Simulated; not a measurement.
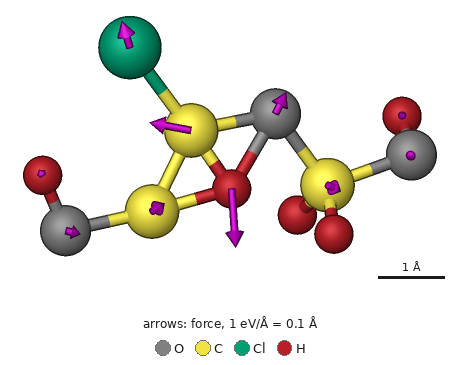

Starting geometry of C$_{3}$H$_{5}$ClO$_{3}$ with the computed forces as purple arrows. The picture is a ball-and-stick view, seen at a tilt.

The run was meant to prepare an end point of a later path (hydrogen shift) calculation, from a guessed geometry; whether the relaxed structure still is that end point isn't judged here.

The calculation used RKS revPBE-D4/6-31G* in the program.

The input:
```yaml
crystal:
  periodic: [false, false, false]
  atoms:
    - { symbol: O, position_ang: [0.3435, -0.5228, 2.7573] }
    - { symbol: C, position_ang: [0.2956, -0.1839, 1.4025] }
    - { symbol: C, position_ang: [-0.8093, -0.205, 0.5823] }
    - { symbol: Cl, position_ang: [-2.2363, -0.6424, 1.2911] }
    - { symbol: O, position_ang: [-0.7996, 0.0746, -0.765] }
    - { symbol: C, position_ang: [0.4254, 0.4492, -1.3645] }
    - { symbol: O, position_ang: [0.2197, 0.7212, -2.7288] }
    - { symbol: H, position_ang: [-0.5846, -0.6793, 2.9922] }
    - { symbol: H, position_ang: [0.09801, 0.29509, 0.24349] }
    - { symbol: H, position_ang: [0.8422, 1.3402, -0.8843] }
    - { symbol: H, position_ang: [1.1399, -0.386, -1.2802] }
    - { symbol: H, position_ang: [-0.0684, -0.1152, -3.1103] }
basis:
  gaussian: { orbitals: "6-31G*" }
hamiltonian:
  xc: revpbe
  dispersion: d4
relax:
  f_tol: 0.02
  max_steps: 50
```

Run as
```bash
dft run input.yaml --threads 2 --pin off --max-ram 3072MiB --backend cpu --events-out ev --progress --plain --runs-dir out
```

Q: What follows when this structure is relaxed?

A: It isn't relaxed: the largest force vector, on H9, is 9.30 eV/Å. The final displacements have little in common with the starting forces (cosine between the two patterns 0.10). The largest move after the best rigid fit is that of H9, 1.97 Å. Largest moves by element: H 1.97 Å, Cl 1.30 Å, O 1.20 Å, C 0.49 Å. Near-neighbour distances that change, for instance: C6–H9 1.648 → 3.643 Å, O5–H9 1.368 → 2.668 Å, C3–H9 1.090 → 2.116 Å, C2–H9 1.270 → 1.092 Å. Bonds break: C3–H9 (1.09 → 2.12 Å). Among the angles between lasting bonds that change: C3–C2–H9 48.5° → 119.6°, O1–C2–H9 169.1° → 113.2°, O5–C6–H10 111.1° → 104.4°. Among other motions, groups turn about C3–O5 by about 110°, O5–C6 by about 95°. Over 28 accepted moves (29 points after the start) the energy falls by 6.939 eV. The largest force component goes from 7.7 to 0.018 eV/Å. The line search rejected the trial step at point 12 of the run, counted from 0.

Timing: a run of the revPBE-D4/6-31G* relaxation behind this (12 atoms in its input) took 3.6 min on 2 threads of AMD EPYC 7571, with a peak memory of 0.19 GiB. The host was shared, and the program was a development build.
